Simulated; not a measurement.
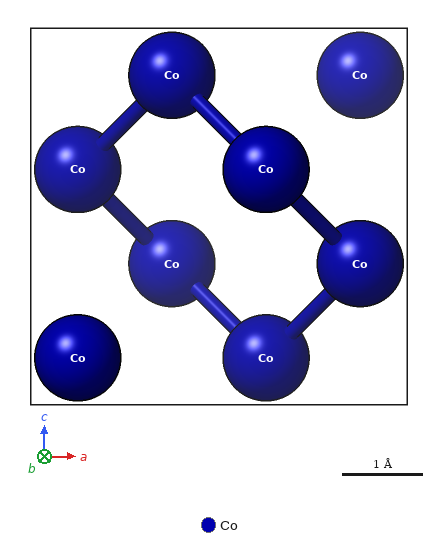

**Figure 1.** The structure as given in the input (ball-and-stick view of the cell 4 times as large as that of the calculation, set on its symmetry axes, along the b axis). An atom can appear more than once, as a periodic image. Near neighbours in the periodic cell (some may lie outside the picture): Co has 4 Co at 2.04 Å.

**Single-point calculation of Co**

- system: Co (Fd-3m, 2 atoms in the cell)
- method: DFT, LDA, all-electron datasets made for the crystal, Ueff = 5 eV on Co d

**Input file**
```yaml
crystal:
  lattice:
    - [0.0, 2.3561468458, 2.3561468458]
    - [2.3561468458, 0.0, 2.3561468458]
    - [2.3561468458, 2.3561468458, 0.0]
  atoms:
    - { symbol: Co, position: [-0.125, -0.125, -0.125], spin: 1.7 }
    - { symbol: Co, position: [0.125, 0.125, 0.125], spin: 1.7 }
magnetization:
  spin_polarized: true
kpoints:
  mp_grid: { grid: [16, 16, 16] }
scf:
  occupations: { method: fermi_dirac, width: 0.1 }
  algorithm: direct_min
hamiltonian:
  xc: lda
  pseudopotentials: { kind: all_electron, datasets: crystal }
  hubbard: { sites: [{ species: Co, l: d, u_eff: 5.0 }], double_counting: fll }
output:
  forces: true
  stress: true
  eigenvalues: true
accuracy: low
```

Run on 1 thread of AMD EPYC (Zen 5), 32 GiB of memory available, shared host.

Command:
```bash
dft run input.yaml --threads 1 --pin off --max-ram 3072MiB --backend cpu --events-out ev --progress --plain --runs-dir out
```

**The program's output**
```
Error: hamiltonian.pseudopotentials.datasets: crystal, beside a feature not held to (accuracy, as the run sets its own cutoffs) — the datasets of this kind: all_electron run are made for its crystal, and no such run has been held to what stands beside, or a reason given rules it out; change each as told or leave it out, or set another kind (and leave the keys of all_electron out)
```

**What the run reported**

- outcome: refused by the program
- space group (tolerance 0.01 Å): Fd-3m (227)

**What went wrong**

Settings chosen away from the usual ones: accuracy = "low", scf.algorithm = "direct_min", hamiltonian.hubbard = {"sites": [{"species": "Co", "l": "d", "u_eff": 5.0}], "double_counting": "fll"}. The program refused the input: “hamiltonian.pseudopotentials.datasets: crystal, beside a feature not held to (accuracy, as the run sets its own cutoffs) — the datasets of this kind: all_electron run are made for its crystal, and no such run has been held to what stands beside, or a reason given rules it out …” The input asks for low accuracy.

Time and hardware: the run behind this (2 atoms in its input) lasted 0.03 s of wall time on one thread of AMD EPYC 9R45 (Zen 5). The machine was shared, so the time is rough. The program was a development build.
